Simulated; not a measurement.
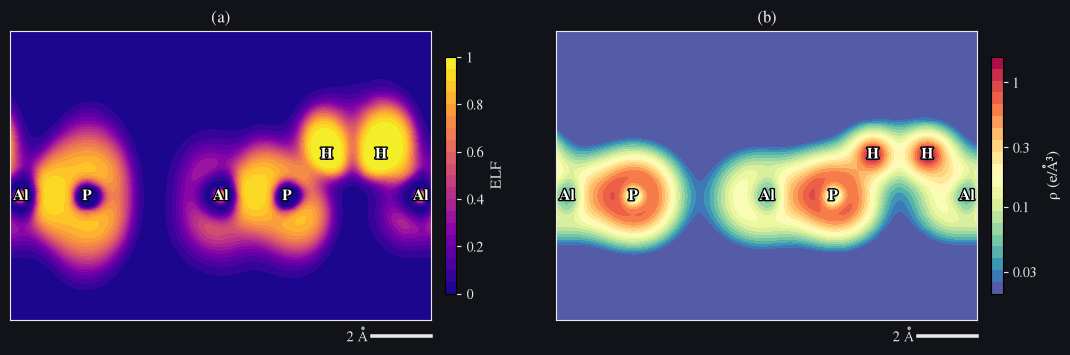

The picture shows: Al₂P₂H (slab). (a) ELF; (b) valence electron density on the (110) plane of the calculation cell, a cut from vacuum to vacuum.

A point of a scan over the structure, not its minimum; not relaxed (largest force 1.1 eV/Å); PAW files of the earlier set (soft_1).

All numbers below come from DFT PBE+D3(BJ), scalar-relativistic, plane waves, PAW.

In a PAW calculation such maps are meaningful between the atoms, not at the nuclei.

The calculation's input:

```
crystal:
  lattice:
    - [7.8526127485, -1.0e-10, 0.0]
    - [-3.9263063742, 6.8005621263, 0.0]
    - [0.0, 0.0, 18.0087552353]
  atoms:
    - { symbol: Al, position: [0.1666666667, 0.3333333333, 0.2226003509] }
    - { symbol: Al, position: [0.1666666667, 0.8333333333, 0.2226003509] }
    - { symbol: Al, position: [0.6666666667, 0.3333333333, 0.2226003509] }
    - { symbol: Al, position: [0.6666666667, 0.8333333333, 0.2226003509] }
    - { symbol: P, position: [0.3333333333, 0.1666666667, 0.2221141854] }
    - { symbol: P, position: [0.3333333333, 0.6666666667, 0.2221141854] }
    - { symbol: P, position: [0.8333333333, 0.1666666667, 0.2221141854] }
    - { symbol: P, position: [0.8333333333, 0.6666666667, 0.2221141854] }
    - { symbol: H, position: [0.4320276778, 0.5679723222, 0.3008956013] }
    - { symbol: H, position: [0.5679723222, 0.4320276778, 0.3008956013] }
basis:
  ecutwfc: 420
kpoints:
  mp_grid: { grid: [6, 6, 1] }
hamiltonian:
  xc: pbe
  pseudopotentials: { kind: paw, paw: { folder: soft_1 } }
  dispersion: d3bj
scf:
  occupations: { method: gaussian, width: 0.05 }
output:
  forces: true
  eigenvalues: true
  write_density: true
  write_potential: true
  elf: true
  volumetric_format: npy
efield:
  axis: 3
  dipole_correction: true
  ramp_width: 0.04
```

Run with:

```sh
dft run input.yaml --threads 1 --pin off --max-ram 3072MiB --backend cpu --events-out ev --progress --plain --runs-dir out
```

**What do the fields say about this system?**

Atoms in the plane: Al, P and H.
Al–H (1.95 Å): ρ at the midpoint is about 0.26 e/Å³; the ELF climbs to about 1 towards the hydrogen.
Al–P (2.27 Å): the density is about 0.58 e/Å³ at the midpoint; the ELF peaks at about 0.95 between the atoms (localised, covalent bonding).
The density dies away to nearly zero in the vacuum.
The ELF also peaks beside P, away from the bonds: lone-pair regions.

Timing: the PBE+D3(BJ) single point behind this (10 atoms in its input) needed 26 s (wall time) on one thread of Intel Xeon 6975P-C (Granite Rapids), with a peak memory of 0.9 GiB. The host was shared, and the program was a development build.
